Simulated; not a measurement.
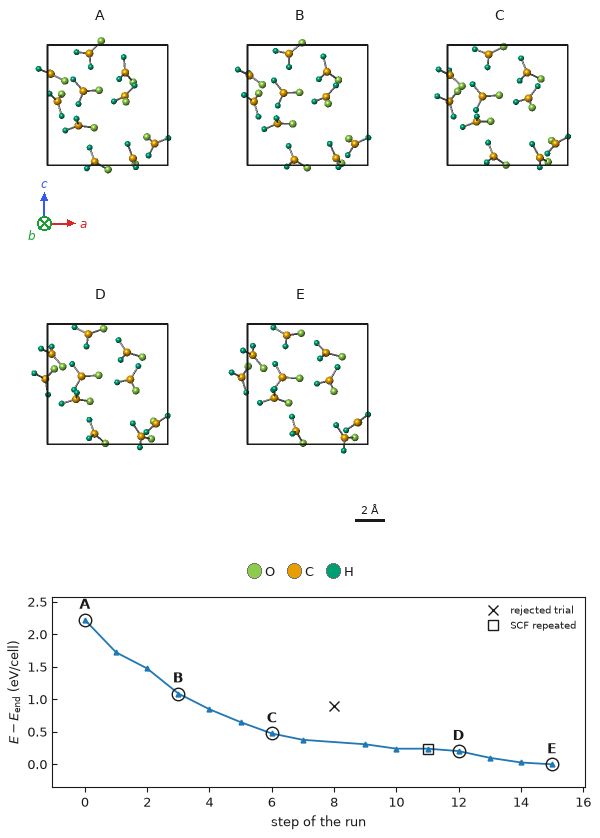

Frames of a relaxation of an amorphous cell of composition H₂CO, marked on the history of the run. The picture is a ball-and-stick view of the cell of the calculation, seen along the b axis.

The cell holds 10 H2CO. The run prepares the start of a later molecular dynamics calculation, from a guessed geometry.

All numbers below come from DFT PBEsol, scalar-relativistic, plane waves, PAW. Settings: plane-wave cutoff 420 eV; k-point mesh 1 × 1 × 1; occupations fermi dirac; smearing width 0.02 eV; no spin polarisation; atoms relaxed in a fixed cell; force threshold 0.3 eV/Å; at most 15 steps.

**Describe the path.**

The relaxation stopped without meeting its thresholds, so the last structure isn't shown to be converged. It used up its limit of 15 steps. The atom that moves furthest is an O atom (1.46 Å roughly along [3 1 1]). Largest moves by element: O 1.46 Å, H 1.40 Å, C 1.31 Å. The lattice vectors keep their values. Among the contacts that change: C–H 1.104 → 1.129 Å, C–O 1.220 → 1.227 Å. Bond angles that change, for instance: H–C–H 115.7° → 118.2°. The energy falls by 2.224 eV per cell of the calculation in 13 accepted moves (15 points after the start). Largest force component: 1.5 eV/Å at the start, 0.87 eV/Å at the end. The line search rejected the trial step at point 8 of the run, counted from 0. 1 step only repeated the SCF at the same geometry. The forces were under the threshold at step 10 (counted from 0), but the run went on from there. The run took about 30 core-seconds on a shared host. From step 0 to 3: an O atom moves most (0.47 Å), energy −1.133 eV per cell of the calculation. From step 3 to 6: an H atom moves most (0.57 Å), energy −0.615 eV per cell of the calculation. From step 6 to 12: an H atom moves most (0.48 Å), energy −0.271 eV per cell of the calculation. From step 12 to 15: an O atom moves most (0.54 Å), energy −0.204 eV per cell of the calculation.

Limits of the set-up: the program's low-accuracy preset was used; the periodic images lie only 8.5 Å apart, so the values are limited by the cell's size.
